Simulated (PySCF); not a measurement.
**Single-point calculation of CF2**

CF2, computed with r2SCAN/def2-QZVPP, RKS (PySCF 2.14.0).

The geometry comes from this level: GFN2-xTB.

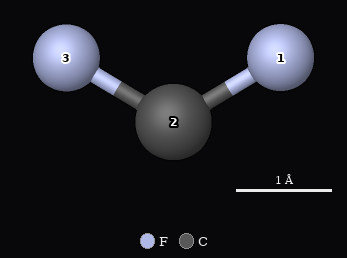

Fig. 1: The structure as given in the input (ball-and-stick view, seen on its broad side; atoms are numbered from 1 in the order of the input).

**Summary**

| quantity | value |
| --- | --- |
| outcome | converged |
| total energy | −237.698893 hartree |
| basis functions | 171 |
| HOMO | −6.97 eV |
| LUMO | −3.45 eV |
| dipole moment | 0.97 D |
| hardware | 1 thread of Arm Neoverse V1, 24 GiB of memory available, shared host |
| wall time | 39 s |
| peak memory | 1.5 GiB |

**Input (calc.py)**
```python
from pyscf import gto, dft

mol = gto.M(
    atom='''
F    0.396940   1.032800   0.332770
C    0.326820  -0.272180   0.149730
F   -0.723760  -0.760620  -0.482500
''',
    spin=0,
    max_memory=1860,
    basis='def2-qzvpp',
    verbose=3,
)

myscf = dft.RKS(mol)
myscf.xc = 'r2scan'
myscf.grids.level = 4
myscf.conv_tol = 1e-10
myscf.kernel()
if not myscf.converged:
    myscf = myscf.newton().run(myscf.mo_coeff, myscf.mo_occ)

energy = myscf.e_tot
print('E = %.10f Eh' % energy)
```

Run as:
```bash
OMP_NUM_THREADS=1 python calc.py
```

**Log**
```
converged SCF energy = -237.698892589266
E = -237.6988925893 Eh
```

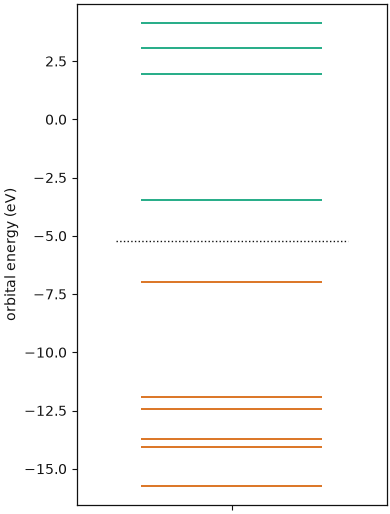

Fig. 2: Orbital energies near the frontier; the dotted line parts filled from empty levels, and levels within 0.02 eV of each other stand side by side. Highest filled −6.97 eV, lowest empty −3.45 eV, 3.52 eV apart.
